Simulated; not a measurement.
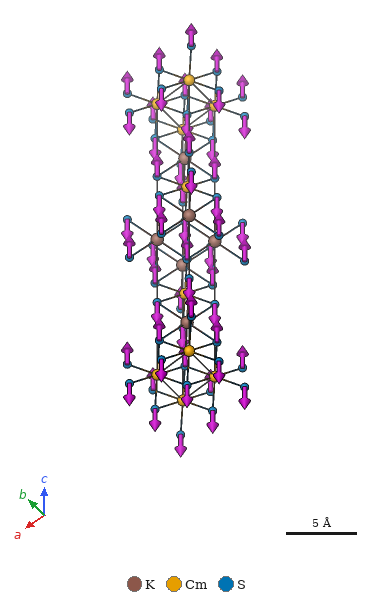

A relaxation of crystalline KCmS$_{2}$ (built on the NaFeO2 type) (coarse preliminary run). The starting structure is drawn; purple arrows show the displacements (the part carried along by the change of the cell is left out), 50 times their true length.

The picture is a ball-and-stick view of the conventional cell (3 times the calculation's cell), seen from a free direction. Lengths and directions refer to the drawn axes.

Case: volume 28.244 Å^3/atom.

Computed with an electronic-structure code, DFT PBE+U, scalar-relativistic, plane waves, PAW.

The input:
```yaml
crystal:
  lattice:
    - [2.0848335634, 1.203679219, 7.5033032552]
    - [-2.0848335634, 1.203679219, 7.5033032552]
    - [0.0, -2.4073584381, 7.5033032552]
  atoms:
    - { symbol: K, position: [0.5, 0.5, 0.5] }
    - { symbol: Cm, position: [0.0, 0.0, 0.0], spin: 7.47 }
    - { symbol: S, position: [0.2671169788, 0.2671169788, 0.2671169788] }
    - { symbol: S, position: [0.7328830212, 0.7328830212, 0.7328830212] }
basis:
  ecutwfc: 420
  ecutrho_ratio: 4
kpoints:
  mp_grid: { grid: [6, 6, 6] }
hamiltonian:
  xc: pbe
  hubbard:
    sites:
      - { species: Cm, l: f, u_eff: 4.0, starting_ns: start.occupation_matrices }
    ns_hold: { iters: 6 }
scf:
  occupations: { method: gaussian, width: 0.05 }
  lower_state_search: "off"
output:
  forces: true
  stress: true
  eigenvalues: true
  populations: true
magnetization:
  spin_polarized: true
relax:
  f_tol: 0.04
  max_steps: 40
  cell: { stress_tol: 0.4, fix: [volume] }
```

Question: Atoms of which element are displaced furthest, and by how much?

Answer: Sulfur: up to 0.038 Å, against 0.000 Å for potassium.

Question: What did the optimiser do to the structure, and how much energy did it gain?

Answer: The largest moves relative to the cell, 0.038 Å, are those of S3 and S4. S4 goes along +c. K and Cm stay in place. The drawn cell changes at constant volume: a = b 4.170 → 4.182 Å (+0.3 %), c 22.510 → 22.373 Å (−0.6 %). Some distances before and after: K1–S3 3.303 → 3.273 Å, Cm2–S3 2.831 → 2.853 Å. The space group stays R-3m (No. 166). Over 2 accepted moves (3 points after the start) the energy falls by 2.8 meV per atom. Largest force component: 0.27 eV/Å at the start, 0.00099 eV/Å at the end. Pressure: −0.20 GPa at the start and −0.82 GPa at the end. The SCF was repeated once at an unchanged geometry on a basis and grid sized afresh for the cell, which shifted the energy by less than 0.05 meV per atom at most. The run may lie on a higher electronic state than the lowest, so the end point isn't shown to be the ground-state structure. The run took of the order of 110 core-seconds on a shared host.
